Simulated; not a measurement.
# Gap against strain: armchair MoS2 nanoribbon (N = 9, bare edges)

How it was computed: unnamed code, plane waves with PAW datasets, PBE, Fermi-Dirac smearing of 0.05 eV, no spin-orbit coupling. The period is scaled from its relaxed value of 5.477 Å and the atoms relax, within the symmetry of the start, at each strain ε (in %); gaps, in eV, are read on a band path.

| period (Å) | energy (eV a cell) | place of the conduction minimum (Γ = 0, Z = 1) | ε | gap |
| --- | --- | --- | --- | --- |
| 5.258 | +0.406 | 0.00 | −4 | 0.421 |
| 5.477 | 0.000 | 0.00 | 0 | 0.4895 |
| 5.586 | +0.092 | 0.00 | 2 | 0.522 |
| 5.696 | +0.358 | 0.00 | 4 | 0.542 |
| 5.805 | +0.776 | 0.00 | 6 | 0.486 |

One run is withheld: period (Å) = 5.367, with ε = −2. Fit a straight line gap = a + b × ε to the 5 rows shown and predict it.

**Fit.** The means are 1.6 for ε and 0.4921 for gap. The sum of products of deviations is 0.5071 and the sum of squares in ε is 59.2, so b = 0.5071 / 59.2 = 0.008566 and a = 0.4921 − (0.008566) × 1.6 = 0.4784. The residuals' standard deviation, with 3 degrees of freedom, is σ = 0.037.

**Prediction.** gap = 0.4784 + (0.008566) × −2 = 0.4613. The run gave 0.457, so the prediction less the run is +0.0043. The standard error of a prediction there, σ√(1 + 1/5 + (−2 − 1.6)²/59.2), is 0.044, and the miss is 0.097 times that, for a point between the fitted rows. With so few rows σ is itself uncertain. The slope is only 1.8 times its own standard error, so the line says little more than the mean does.

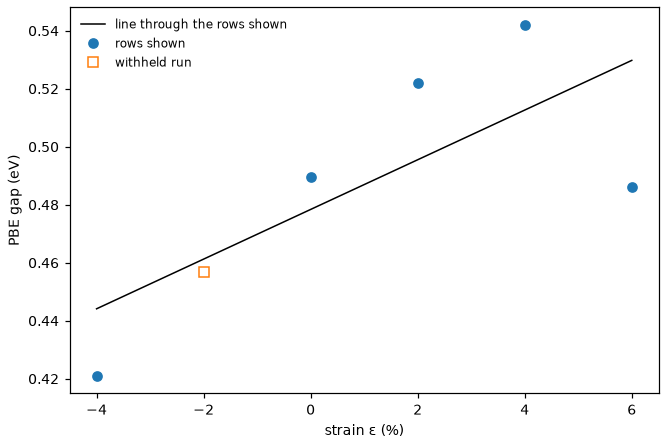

The fitted line, the rows shown and the withheld run.

The gap does not move one way: it turns somewhere between ε = 2 and 6 %, and the true extreme can lie between the rows, beyond the values shown.

Caveats: Kohn-Sham gaps of a wire among periodic images, which in a check on one flat ribbon (7 Å apart) lowered the gap by 0.2 eV and flattened the slope; the slope b × 100 is a mean deformation potential of the gap, in eV per unit strain. Between neighbouring runs it lies between −2.8 and 1.8 eV, so a bend, a kink or scatter between runs makes one line a rough account. The unstrained row comes from a denser mesh than the others, which shifts its energy a little. Series of this kind are told only where this holds: a gap at every strain (compound wires with polar facets were set aside first). 88 of 101 did.

Measured cost of this study's runs, whether or not they are used above (MoS2, 27 atoms, cutoff 420 eV), all on 4 threads of Intel Xeon Platinum 8259CL at 2.50GHz (Skylake/Cascade Lake), shared host:

| run | level | k-mesh | runs | wall time |
| --- | --- | --- | --- | --- |
| cell relaxation | PBE, spin-polarised | 1×1×15 | 1 | 10 min |
| SCF, bands and DOS | PBE | 1×1×15 | 1 | 4.1 min |
| relaxation of atoms and bands | PBE, spin-polarised | 1×1×12 | 2 | 12 to 13 min each |
| relaxation of atoms and bands | PBE, spin-polarised | 1×1×11 | 3 | 12 to 13 min each |
